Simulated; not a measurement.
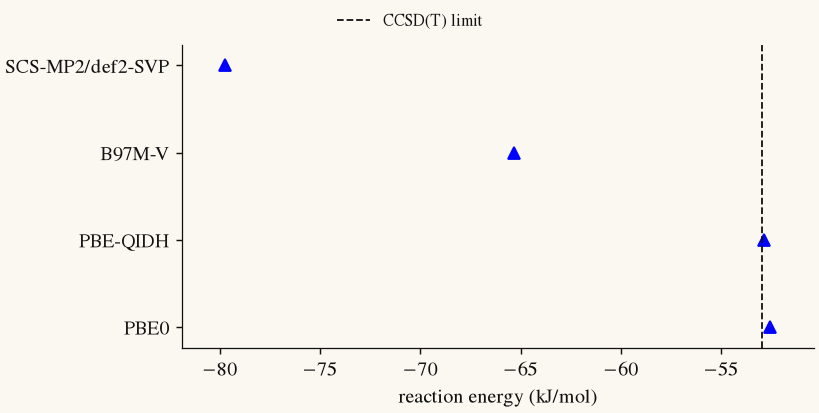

Electronic reaction energy of CH₅BSTe (CSB[TeH]) + SiH₄O (O[SiH3]) → CH₇BOSSi (CSBO[SiH3]) + H₂Te ([TeH2]) (SMILES in brackets) at several levels (functionals in def2-TZVPP unless a basis is named), isolated molecules at PBE0-D4 triple-zeta geometries, minima by their frequencies, no zero-point or thermal terms. The line is frozen-core CCSD(T) at the basis limit (MP2 extrapolated from triple and quadruple zeta, plus CCSD(T) less MP2 in a smaller set). PBE-QIDH holds a correlation term that converges slowly with the basis, so part of the distance to the limit is basis error. No dispersion term is added to PBE-QIDH and PBE0. The distance of SCS-MP2/def2-SVP to the limit includes basis error. Core potentials past Kr. The limit lies 5.2 kJ/mol from CCSD(T)/def2-TZVPP, so the line itself is uncertain by a part of that.

Question: What range do the values span, the line included?

Answer: From −79.7 kJ/mol (SCS-MP2/def2-SVP) to −52.5 kJ/mol (PBE0).

Question: Give the values.

Answer:
```csv
level,kJ/mol,less CCSD(T) limit
SCS-MP2/def2-SVP,−79.7,−26.7
B97M-V,−65.3,−12.3
PBE-QIDH,−52.9,0.1
PBE0,−52.5,0.4
CCSD(T) limit,−53.0,0.0
```

Caveats: outer-core shells are correlated without core-valence functions, which makes the correlated values less sure; spin-orbit coupling is left out, and with Te it can shift these values; one conformer of each flexible molecule.
